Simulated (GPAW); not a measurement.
# Property calculation, with input and output: CH$_{4}$BNO (part 1 of 4)

System: CH$_{4}$BNO, SMILES BC(N)=O.
Method: PBEsol/real-space grid, RKS, scalar-relativistic datasets (GPAW 26.7.0).

The geometry comes from this level: UFF from SMILES.

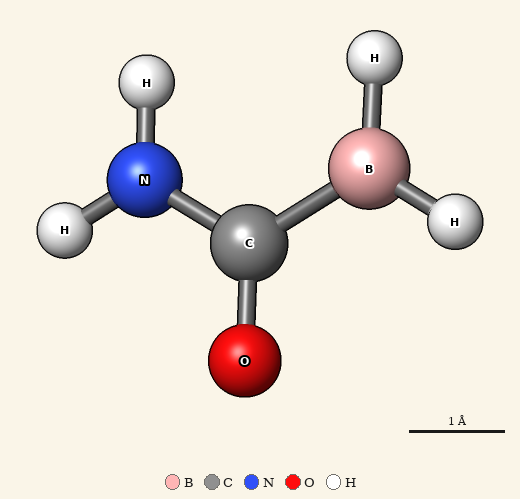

*The structure as given in the input (ball-and-stick view, seen at a tilt).*

Bond lengths as drawn: B–C 1.56 Å, B–H 1.18 Å, C–N 1.43 Å, C–O 1.26 Å and H–N 1.04 Å.

**Input (run.py)**
```python
from ase import Atoms
from ase.io import write
from ase.units import Bohr
from gpaw import GPAW, setup_paths
from gpaw.atom.configurations import parameters
from gpaw.atom.generator import Generator
from gpaw.external import static_polarizability
from rdkit import Chem
from rdkit.Chem import AllChem

rd = Chem.AddHs(Chem.MolFromSmiles('BC(N)=O'))
AllChem.EmbedMolecule(rd, randomSeed=497)
AllChem.UFFOptimizeMolecule(rd)
molecule = Atoms([a.GetSymbol() for a in rd.GetAtoms()], positions=rd.GetConformer().GetPositions())
write('start.xyz', molecule)
molecule.center(vacuum=4.0)

for symbol in ['B', 'C', 'H', 'N', 'O']:
    Generator(symbol, xcname='PBEsol', scalarrel=True, nofiles=True, txt=None).run(**parameters[symbol])
setup_paths.insert(0, '.')

calculator = GPAW(mode='fd',
                  h=0.2,
                  xc='PBEsol',
                  convergence={'density': 1e-06},
                  maxiter=100,
                  symmetry='off',
                  legacy_gpaw=True,
                  txt='-')
molecule.calc = calculator

energy = molecule.get_potential_energy()
print(f'Energy                  {energy:.5f} eV')
homo, lumo = calculator.get_homo_lumo()
print(f'HOMO = {homo:.3f} eV')
print(f'LUMO                    {lumo:.3f} eV')
print(f'Gap: {lumo - homo:.3f} eV')

alpha = static_polarizability(molecule)
print('Polarizability tensor (e Ang^2 / V):')
print(alpha.round(4))
write('density.cube', molecule, data=calculator.get_all_electron_density(gridrefinement=2) * Bohr**3)
```

Command:
```bash
python run.py > run.log
```

**Output**
```
___ ___ ___ _ _ _
 |   |   |_  | | | |
 | | | | | . | | | |
 |__ |  _|___|_____|  26.7.0
 |___|_|

units:  Angstrom and eV
cores:  1
OpenMP: False

Versions:
  Python: 3.12.14
  ASE:    3.29.0
  Numpy:  2.5.5
  Scipy:  1.18.1
  Libxc:  7.0.0

Input parameters:
  convergence: {density: 1e-06}
  h: 0.2
  maxiter: 100
  mode: fd
  symmetry: off
  xc: PBEsol

System changes: positions, numbers, cell, pbc, initial_charges, initial_magmoms

Initialize ...

species:
  B:
    name:    Boron
    Z:       5.0
    valence: 3
    core:    2
    charge:  0.0  # [|e|]
    file:    B.PBEsol
    compensation charges:
      type: gauss
      rc: 0.20  # [Å]
      lmax: 2
    cutoffs:
      filter: 1.14  # [Å]
      core: 1.42  # [Å]
    projectors
    | kind |    occ | energy [eV] | rcut [Å] |
    |------|--------|-------------|----------|
    |   2s |  2.000 |      -9.361 |    0.635 |
    |   2p |  1.000 |      -3.555 |    0.635 |
    |    s |        |      17.850 |    0.635 |
    |    p |        |      23.657 |    0.635 |
    |    d |        |       0.000 |    0.635 |

    Using partial waves for B as LCAO basis

  C:
    name:    Carbon
    Z:       6.0
    valence: 4
    core:    2
    charge:  0.0  # [|e|]
    file:    C.PBEsol
    compensation charges:
      type: gauss
      rc: 0.20  # [Å]
      lmax: 2
    cutoffs:
      filter: 1.14  # [Å]
      core: 1.14  # [Å]
    projectors
    | kind |    occ | energy [eV] | rcut [Å] |
    |------|--------|-------------|----------|
    |   2s |  2.000 |     -13.648 |    0.635 |
    |   2p |  2.000 |      -5.232 |    0.635 |
    |    s |        |      13.563 |    0.635 |
    |    p |        |      21.979 |    0.635 |
    |    d |        |       0.000 |    0.635 |

    Using partial waves for C as LCAO basis

  N:
    name:    Nitrogen
    Z:       7.0
    valence: 5
    core:    2
    charge:  0.0  # [|e|]
    file:    N.PBEsol
    compensation charges:
      type: gauss
      rc: 0.18  # [Å]
      lmax: 2
    cutoffs:
      filter: 1.11  # [Å]
      core: 0.96  # [Å]
    projectors
    | kind |    occ | energy [eV] | rcut [Å] |
    |------|--------|-------------|----------|
    |   2s |  2.000 |     -18.455 |    0.603 |
    |   2p |  3.000 |      -7.035 |    0.529 |
    |    s |        |       8.756 |    0.603 |
    |    p |        |      20.177 |    0.529 |
    |    d |        |       0.000 |    0.577 |

    Using partial waves for N as LCAO basis

  O:
    name:    Oxygen
    Z:       8.0
    valence: 6
    core:    2
    charge:  0.0  # [|e|]
    file:    O.PBEsol
    compensation charges:
      type: gauss
      rc: 0.21  # [Å]
      lmax: 2
    cutoffs:
      filter: 1.17  # [Å]
      core: 0.83  # [Å]
    projectors
    | kind |    occ | energy [eV] | rcut [Å] |
    |------|--------|-------------|----------|
    |   2s |  2.000 |     -23.808 |    0.688 |
    |   2p |  4.000 |      -8.972 |    0.598 |
    |    s |        |       3.404 |    0.688 |
    |    p |        |      18.239 |    0.598 |
    |    d |        |       0.000 |    0.619 |

    Using partial waves for O as LCAO basis

  H:
    name:    Hydrogen
    Z:       1.0
    valence: 1
    core:    0
    charge:  0.0  # [|e|]
    file:    H.PBEsol
    compensation charges:
      type: gauss
      rc: 0.15  # [Å]
      lmax: 2
    cutoffs:
      filter: 0.85  # [Å]
      core: 0.53  # [Å]
    projectors
    | kind |    occ | energy [eV] | rcut [Å] |
    |------|--------|-------------|----------|
    |   1s |  1.000 |      -6.334 |    0.476 |
    |    s |        |      20.878 |    0.476 |
    |    p |        |       0.000 |    0.476 |

    Using partial waves for H as LCAO basis

Reference energy: -5247.733988  # eV

Spin-paired calculation

Convergence criteria:
 Maximum [total energy] change in last 3 cyles: 0.0005 eV / valence electron
 Maximum integral of absolute [dens]ity change: 1e-06 electrons / valence electron
 Maximum integral of absolute [eigenst]ate change: 4e-08 eV^2 / valence electron
 Maximum number of scf [iter]ations: 100
 (Square brackets indicate name in SCF output, whereas a 'c' in
 the SCF output indicates the quantity has converged.)

Symmetries present (total): 1

  ( 1  0  0)
  ( 0  1  0)
  ( 0  0  1)

1 k-point (Gamma)
1 k-point in the irreducible part of the Brillouin zone
       k-points in crystal coordinates                weights
   0:     0.00000000    0.00000000    0.00000000          1/1

Wave functions: Uniform real-space grid
  Kinetic energy operator: 6*3+1=19 point O(h^6) finite-difference Laplacian
  ScaLapack parameters: grid=1x1, blocksize=None
  Wavefunction extrapolation:
    Improved wavefunction reuse through dual PAW basis

Occupation numbers: # Zero width

Eigensolver
   Davidson(niter=2)

Densities:
  Coarse grid: 60*56*44 grid
  Fine grid: 120*112*88 grid
  Total Charge: 0.000000

Density mixing:
  Method: separate
  Backend: msr1
  Linear mixing parameter: 0.05
  old densities: 10
  Width of damping distribution: 1.1
  Damping of long wavelength oscillations: 1  # (no daming)

Hamiltonian:
  XC and Coulomb potentials evaluated on a 120*112*88 grid
  Using the PBEsol Exchange-Correlation functional
  Interpolation: tri-quintic (5. degree polynomial)
  Poisson solver: FastPoissonSolver using
    Stencil: 6*3+1=19 point O(h^6) finite-difference Laplacian
    FFT axes: []
    FST axes: [np.int64(2), np.int64(1), np.int64(0)]

XC parameters: PBEsol with 2 nearest neighbor stencil

Memory estimate:
  Process memory now: 283.43 MiB
  Calculator: 115.90 MiB
    Density: 53.02 MiB
      Arrays: 28.43 MiB
      Localized functions: 3.30 MiB
      Mixer: 21.29 MiB
    Hamiltonian: 18.85 MiB
      Arrays: 18.60 MiB
      XC: 0.00 MiB
      Poisson: 0.00 MiB
      vbar: 0.26 MiB
    Wavefunctions: 44.02 MiB
      Arrays psit_nG: 19.16 MiB
      Eigensolver: 24.51 MiB
      Projections: 0.01 MiB
      Projectors: 0.34 MiB

Total number of cores used: 1

Number of atoms: 8
Number of atomic orbitals: 20
Number of bands in calculation: 18
Number of valence electrons: 22
Bands to converge: occupied

... initialized

Initializing position-dependent things.

Density initialized from atomic densities
Creating initial wave functions:
  18 bands from LCAO basis set

        .-----------------------------.
       /|                             |
      / |                             |
     /  |                             |
    /   |                             |
   /    |                             |
  /     |                             |
 *      |                             |
 |      |     H      O                |
 |      |       B   C                 |
 |      |      H     HN  H            |
 |      .-----------------------------.
 |     /                             /
 |    /                             /
 |   /                             /
 |  /                             /
 | /                             /
 |/                             /
 *-----------------------------*

Atomic positions and initial magnetic moments

Positions:
   0 B      4.930025    5.251984    4.770104    ( 0.0000,  0.0000,  0.0000)
   1 C      6.327662    5.876673    4.458733    ( 0.0000,  0.0000,  0.0000)
   2 N      7.456614    5.040669    4.207541    ( 0.0000,  0.0000,  0.0000)
   3 O      6.454756    7.128801    4.430132    ( 0.0000,  0.0000,  0.0000)
   4 H      4.795697    4.078559    4.800293    ( 0.0000,  0.0000,  0.0000)
   5 H      4.000000    5.950814    4.977031    ( 0.0000,  0.0000,  0.0000)
   6 H      7.369489    4.000000    4.227192    ( 0.0000,  0.0000,  0.0000)
   7 H      8.388186    5.464259    4.000000    ( 0.0000,  0.0000,  0.0000)

Unit cell:
           periodic     x           y           z      points  spacing
  1. axis:    no    12.388186    0.000000    0.000000    60     0.2065
  2. axis:    no     0.000000   11.128801    0.000000    56     0.1987
  3. axis:    no     0.000000    0.000000    8.977031    44     0.2040

  Lengths:  12.388186  11.128801   8.977031
  Angles:   90.000000  90.000000  90.000000

Effective grid spacing dv^(1/3) = 0.2030

iter:   1 00:00:06   -49.496528
iter:   2 00:00:09   -49.004689   +0.22  -0.68
iter:   3 00:00:11   -45.778459   +0.45  -0.70
iter:   4 00:00:14   -45.685055   -0.14  -1.22
iter:   5 00:00:16   -45.670386   -0.55  -1.49
iter:   6 00:00:19   -45.661101   -1.11  -1.89
iter:   7 00:00:22   -45.658785   -1.54  -2.20
iter:   8 00:00:25   -45.657406c  -2.23  -2.44
iter:   9 00:00:27   -45.657390c  -2.85  -2.90
iter:  10 00:00:30   -45.657377c  -3.29  -3.25
iter:  11 00:00:33   -45.657391c  -3.73  -3.74
iter:  12 00:00:36   -45.657392c  -4.08  -3.76
iter:  13 00:00:39   -45.657394c  -4.50  -4.42
iter:  14 00:00:42   -45.657395c  -4.82  -4.54
iter:  15 00:00:45   -45.657396c  -5.17  -4.93
iter:  16 00:00:48   -45.657396c  -5.48  -5.06
iter:  17 00:00:51   -45.657396c  -5.78  -5.02
iter:  18 00:00:54   -45.657396c  -6.13  -5.26
iter:  19 00:00:57   -45.657396c  -6.44  -5.23
iter:  20 00:01:00   -45.657396c  -6.71  -5.53
iter:  21 00:01:03   -45.657396c  -6.96  -5.87
iter:  22 00:01:05   -45.657396c  -7.42c -5.79
iter:  23 00:01:09   -45.657396c  -7.56c -5.64
iter:  24 00:01:11   -45.657396c  -7.93c -5.82
iter:  25 00:01:14   -45.657396c  -8.08c -6.41c

Converged after 25 iterations.

Dipole moment: (0.228393, -0.725369, -0.050778) |e|*Ang

Energy contributions relative to reference atoms: (reference = -5247.733988)

Kinetic:        +42.009733
Potential:      -48.489932
External:        +0.000000
XC:             -40.627985
Entropy (-ST):   +0.000000
Local:           +1.450787
SIC:             +0.000000
--------------------------
Free energy:    -45.657396
Extrapolated:   -45.657396

 Band  Eigenvalues  Occupancy
    0    -25.43202    2.00000
    1    -22.09943    2.00000
    2    -15.46548    2.00000
    3    -13.51882    2.00000
    4    -12.48730    2.00000
    5    -10.77452    2.00000
    6     -9.93554    2.00000
    7     -9.39621    2.00000
    8     -8.59612    2.00000
    9     -6.73935    2.00000
   10     -5.78108    2.00000
   11     -3.90840    0.00000
   12     -0.52775    0.00000
   13     -0.17012    0.00000
   14      0.59698    0.00000
   15      0.92646    0.00000
   16      1.44246    0.00000
   17      1.55443    0.00000

Fermi level: -4.84474

Gap: 1.873 eV
Transition (v -> c):
  (s=0, k=0, n=10, [0.00, 0.00, 0.00]) -> (s=0, k=0, n=11, [0.00, 0.00, 0.00])
No difference between direct/indirect transitions
Energy                  -45.65740 eV
HOMO = -5.781 eV
LUMO                    -3.908 eV
Gap: 1.873 eV

  ___ ___ ___ _ _ _
 |   |   |_  | | | |
 | | | | | . | | | |
 |__ |  _|___|_____|  26.7.0
 |___|_|

units:  Angstrom and eV
cores:  1
OpenMP: False

Versions:
  Python: 3.12.14
  ASE:    3.29.0
  Numpy:  2.5.5
  Scipy:  1.18.1
  Libxc:  7.0.0

Input parameters:
  convergence: {density: 1e-06}
  external: {direction: [np.float64(1.0), np.float64(0.0), np.float64(0.0)],
             name: ConstantElectricField,
             strength: 0.01}
  h: 0.2
  maxiter: 100
  mode: fd
  symmetry: off
  xc: PBEsol

System changes: positions, numbers, cell, pbc, initial_charges, initial_magmoms

Initialize ...

species:
  B:
    name:    Boron
    Z:       5.0
    valence: 3
    core:    2
    charge:  0.0  # [|e|]
    file:    B.PBEsol
    compensation charges:
      type: gauss
      rc: 0.20  # [Å]
      lmax: 2
    cutoffs:
      filter: 1.14  # [Å]
      core: 1.42  # [Å]
    projectors
    | kind |    occ | energy [eV] | rcut [Å] |
    |------|--------|-------------|----------|
    |   2s |  2.000 |      -9.361 |    0.635 |
    |   2p |  1.000 |      -3.555 |    0.635 |
    |    s |        |      17.850 |    0.635 |
    |    p |        |      23.657 |    0.635 |
    |    d |        |       0.000 |    0.635 |

    Using partial waves for B as LCAO basis

  C:
    name:    Carbon
    Z:       6.0
    valence: 4
    core:    2
    charge:  0.0  # [|e|]
    file:    C.PBEsol
    compensation charges:
      type: gauss
      rc: 0.20  # [Å]
      lmax: 2
    cutoffs:
      filter: 1.14  # [Å]
      core: 1.14  # [Å]
    projectors
    | kind |    occ | energy [eV] | rcut [Å] |
    |------|--------|-------------|----------|
    |   2s |  2.000 |     -13.648 |    0.635 |
    |   2p |  2.000 |      -5.232 |    0.635 |
    |    s |        |      13.563 |    0.635 |
    |    p |        |      21.979 |    0.635 |
    |    d |        |       0.000 |    0.635 |

    Using partial waves for C as LCAO basis

  N:
    name:    Nitrogen
    Z:       7.0
    valence: 5
    core:    2
    charge:  0.0  # [|e|]
    file:    N.PBEsol
    compensation charges:
      type: gauss
      rc: 0.18  # [Å]
      lmax: 2
    cutoffs:
      filter: 1.11  # [Å]
      core: 0.96  # [Å]
    projectors
    | kind |    occ | energy [eV] | rcut [Å] |
    |------|--------|-------------|----------|
    |   2s |  2.000 |     -18.455 |    0.603 |
    |   2p |  3.000 |      -7.035 |    0.529 |
    |    s |        |       8.756 |    0.603 |
    |    p |        |      20.177 |    0.529 |
    |    d |        |       0.000 |    0.577 |

    Using partial waves for N as LCAO basis

  O:
    name:    Oxygen
    Z:       8.0
    valence: 6
    core:    2
    charge:  0.0  # [|e|]
    file:    O.PBEsol
    compensation charges:
      type: gauss
      rc: 0.21  # [Å]
      lmax: 2
    cutoffs:
      filter: 1.17  # [Å]
      core: 0.83  # [Å]
    projectors
    | kind |    occ | energy [eV] | rcut [Å] |
    |------|--------|-------------|----------|
    |   2s |  2.000 |     -23.808 |    0.688 |
    |   2p |  4.000 |      -8.972 |    0.598 |
    |    s |        |       3.404 |    0.688 |
    |    p |        |      18.239 |    0.598 |
    |    d |        |       0.000 |    0.619 |

    Using partial waves for O as LCAO basis

  H:
    name:    Hydrogen
    Z:       1.0
    valence: 1
    core:    0
    charge:  0.0  # [|e|]
    file:    H.PBEsol
    compensation charges:
      type: gauss
      rc: 0.15  # [Å]
      lmax: 2
    cutoffs:
      filter: 0.85  # [Å]
      core: 0.53  # [Å]
    projectors
    | kind |    occ | energy [eV] | rcut [Å] |
    |------|--------|-------------|----------|
    |   1s |  1.000 |      -6.334 |    0.476 |
    |    s |        |      20.878 |    0.476 |
    |    p |        |       0.000 |    0.476 |

    Using partial waves for H as LCAO basis

Reference energy: -5247.733988  # eV

Spin-paired calculation

Convergence criteria:
 Maximum [total energy] change in last 3 cyles: 0.0005 eV / valence electron
 Maximum integral of absolute [dens]ity change: 1e-06 electrons / valence electron
 Maximum integral of absolute [eigenst]ate change: 4e-08 eV^2 / valence electron
 Maximum number of scf [iter]ations: 100
 (Square brackets indicate name in SCF output, whereas a 'c' in
 the SCF output indicates the quantity has converged.)

Symmetries present (total): 1

  ( 1  0  0)
  ( 0  1  0)
  ( 0  0  1)

1 k-point (Gamma)
1 k-point in the irreducible part of the Brillouin zone
       k-points in crystal coordinates                weights
   0:     0.00000000    0.00000000    0.00000000          1/1

Wave functions: Uniform real-space grid
  Kinetic energy operator: 6*3+1=19 point O(h^6) finite-difference Laplacian
  ScaLapack parameters: grid=1x1, blocksize=None
  Wavefunction extrapolation:
    Improved wavefunction reuse through dual PAW basis

Occupation numbers: # Zero width

Eigensolver
   Davidson(niter=2)

Densities:
  Coarse grid: 60*56*44 grid
  Fine grid: 120*112*88 grid
  Total Charge: 0.000000

Density mixing:
  Method: separate
  Backend: msr1
  Linear mixing parameter: 0.05
  old densities: 10
  Width of damping distribution: 1.1
  Damping of long wavelength oscillations: 1  # (no daming)

Hamiltonian:
  XC and Coulomb potentials evaluated on a 120*112*88 grid
  Using the PBEsol Exchange-Correlation functional
  External potential:
    Constant electric field: (0.010, 0.000, 0.000) V/Ang
  Interpolation: tri-quintic (5. degree polynomial)
  Poisson solver: FastPoissonSolver using
    Stencil: 6*3+1=19 point O(h^6) finite-difference Laplacian
    FFT axes: []
    FST axes: [np.int64(2), np.int64(1), np.int64(0)]

XC parameters: PBEsol with 2 nearest neighbor stencil

Memory estimate:
  Process memory now: 468.96 MiB
  Calculator: 115.90 MiB
    Density: 53.02 MiB
      Arrays: 28.43 MiB
      Localized functions: 3.30 MiB
      Mixer: 21.29 MiB
    Hamiltonian: 18.85 MiB
      Arrays: 18.60 MiB
      XC: 0.00 MiB
      Poisson: 0.00 MiB
      vbar: 0.26 MiB
    Wavefunctions: 44.02 MiB
      Arrays psit_nG: 19.16 MiB
      Eigensolver: 24.51 MiB
      Projections: 0.01 MiB
      Projectors: 0.34 MiB

Total number of cores used: 1

Number of atoms: 8
Number of atomic orbitals: 20
Number of bands in calculation: 18
Number of valence electrons: 22
Bands to converge: occupied

... initialized

Initializing position-dependent things.
```

Cost: the GPAW run behind this (8 atoms in its input) took 5.4 min of wall time on one thread of AMD EPYC (Zen 3). The host was shared with other jobs, which can slow a run.
